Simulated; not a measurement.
# Work function of Pd(110) under Sr

PBEsol in the unnamed code; the work function is that of the covered face.

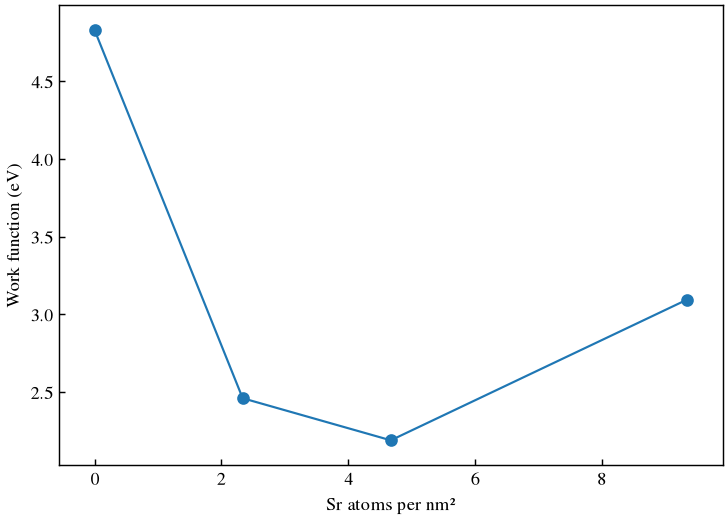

The clean face has 4.83 eV. With Sr the work function falls to 2.19 eV at 4.7 per nm², and then rises again to 3.10 eV. The change per atom is largest for the thinnest layers; as the atoms come closer their dipoles weaken each other. Whether layers this dense form on the real surface isn't tested.

Unless a measurement is named, the values are calculated.

Measured cost of this study's runs, whether or not they are used above (unnamed code, PBEsol, cutoff 420 eV), all on 4 threads of Arm Neoverse V1, shared host:

| run | formula | atoms | k-mesh | wall time |
| --- | --- | --- | --- | --- |
| relaxation of atoms | Pd | 5 | 8×11×1 | 40 s |
| relaxation of atoms and DOS | SrPd20 | 21 | 4×6×1 | 21 min |
| relaxation of atoms and DOS | SrPd10 | 22 | 4×6×1 | 21 min |
| relaxation of atoms | SrPd5 | 6 | 8×11×1 | 2.3 min |
